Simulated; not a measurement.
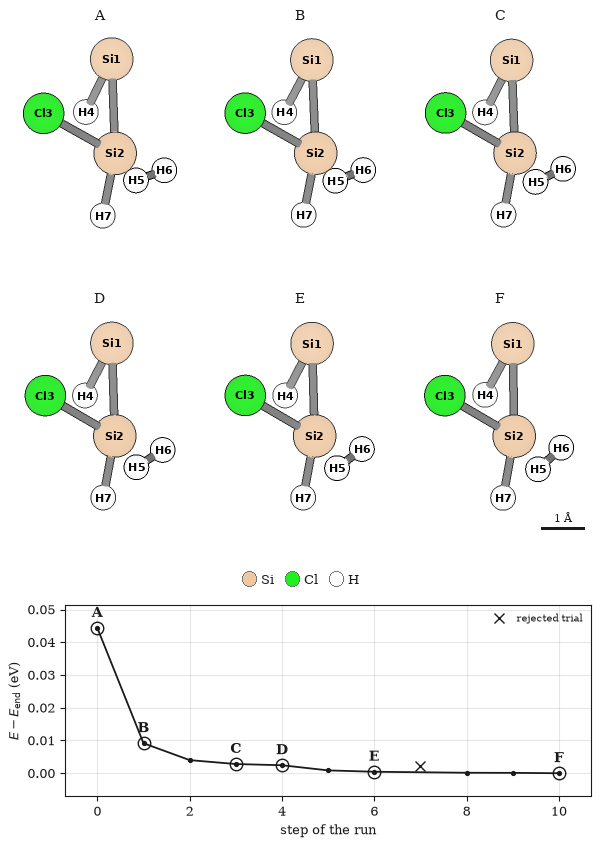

Frames of a relaxation of Si₂H₄Cl (charge +1), marked on the history of the run. Style: ball-and-stick. Shown from a free direction.

All numbers below come from RKS PBE0-D4/def2-TZVP. (force threshold 0.005 eV/Å; at most 200 steps)

### Describe the path.

The energy falls by 0.044 eV in 9 accepted moves (10 points after the start). The largest force component goes from 0.61 to 0.0043 eV/Å. The line search rejected the trial step at point 7 of the run, counted from 0. H5 moves most after the best rigid fit: 0.18 Å. Largest moves by element: H 0.18 Å, Si 0.05 Å, Cl 0.04 Å. Some distances before and after: Si2–H5 2.220 → 2.169 Å, Si2–Cl3 2.155 → 2.105 Å, Si1–Si2 2.288 → 2.252 Å, Si1–H4 1.646 → 1.616 Å. Cost: 46 s on 2 threads of Arm Neoverse N1, with other jobs on the host. From step 0 to 1: H4 moves most (0.05 Å), energy −0.035 eV. From step 1 to 3: H5 moves most (0.04 Å), energy −0.006 eV. From step 3 to 4: H5 moves most (0.06 Å), energy 0.000 eV. From step 4 to 6: H5 moves most (0.03 Å), energy −0.002 eV. From step 6 to 10: H5 moves most (0.04 Å), energy 0.000 eV.

```json
{"step": "0", "E − E(0), eV": "0.0000", "largest force component, eV/Å": "0.6069", "note": ""}
{"step": "1", "E − E(0), eV": "-0.0352", "largest force component, eV/Å": "0.2423", "note": ""}
{"step": "2", "E − E(0), eV": "-0.0404", "largest force component, eV/Å": "0.0590", "note": ""}
{"step": "3", "E − E(0), eV": "-0.0416", "largest force component, eV/Å": "0.0287", "note": ""}
{"step": "4", "E − E(0), eV": "-0.0419", "largest force component, eV/Å": "0.2029", "note": ""}
{"step": "5", "E − E(0), eV": "-0.0435", "largest force component, eV/Å": "0.0529", "note": ""}
{"step": "6", "E − E(0), eV": "-0.0439", "largest force component, eV/Å": "0.0228", "note": ""}
{"step": "7", "E − E(0), eV": "-0.0421", "largest force component, eV/Å": "0.2109", "note": "rejected"}
{"step": "8", "E − E(0), eV": "-0.0442", "largest force component, eV/Å": "0.0447", "note": ""}
{"step": "9", "E − E(0), eV": "-0.0442", "largest force component, eV/Å": "0.0257", "note": ""}
{"step": "10", "E − E(0), eV": "-0.0444", "largest force component, eV/Å": "0.0043", "note": ""}
```
